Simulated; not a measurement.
System: LiCl, space group P6_3mc (No. 186) (cell built by us, not taken from a database).

Input file:
```
crystal:
  lattice:
    - [3.8941841411, 0.0, 0.0]
    - [-1.9470920706, 3.3724623933, 0.0]
    - [0.0, 0.0, 6.2244571758]
  atoms:
    - { symbol: Li, position: [0.3333333333, 0.6666666667, -0.003127083] }
    - { symbol: Li, position: [0.6666666667, 0.3333333333, 0.496872917] }
    - { symbol: Cl, position: [0.3333333333, 0.6666666667, 0.378127083] }
    - { symbol: Cl, position: [0.6666666667, 0.3333333333, 0.878127083] }
kpoints:
  mp_grid: { grid: [6, 6, 4] }
hamiltonian:
  xc: pbe
scf:
  occupations: { method: fixed }
dielectric: {}
```

Run as:
```bash
dft run input.yaml --threads 2 --pin off --max-ram 2211MiB --backend cpu --events-out ev --progress --plain --runs-dir out
```

How it was computed, with an electronic-structure code: Born effective charges by linear response at the zone centre, in units of the proton charge, Cartesian axes of the given cell; DFT, PBE, plane waves, PAW. Level: PBE, no spin polarisation.

periodic directions 3; potentials PAW; wave cutoff 420 eV; k mesh 6×6×4.

What does the calculation give for the mean Born effective charge of each atom? The cases: Li 1; Li 2; Cl 1; Cl 2.

All are equal in size, 1.02 e, and the charges add up to 0.00 e. The diagonal components of each atom differ by at most 0.02 e.

```tsv
atom	mean Born effective charge (e)	Born charge xx (e)	Born charge zz (e)
Li 1	1.02	1.016	1.035
Li 2	1.02	1.016	1.035
Cl 1	-1.02	-1.016	-1.035
Cl 2	-1.02	-1.016	-1.035
```

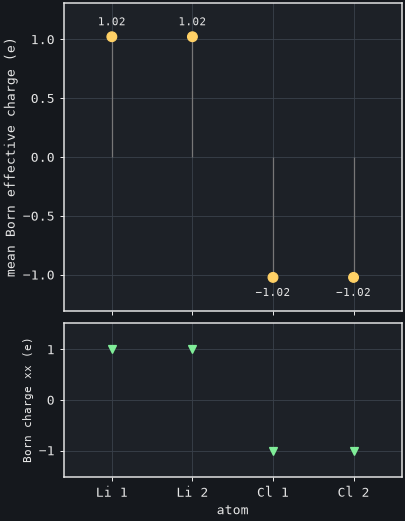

The run behind this (4 atoms in its input) needed 13 s (wall time) on 2 threads of Intel Xeon Platinum 8259CL (Skylake/Cascade Lake), with a peak memory of 0.52 GiB. The host was shared, so the time is rough. The program was a development build.
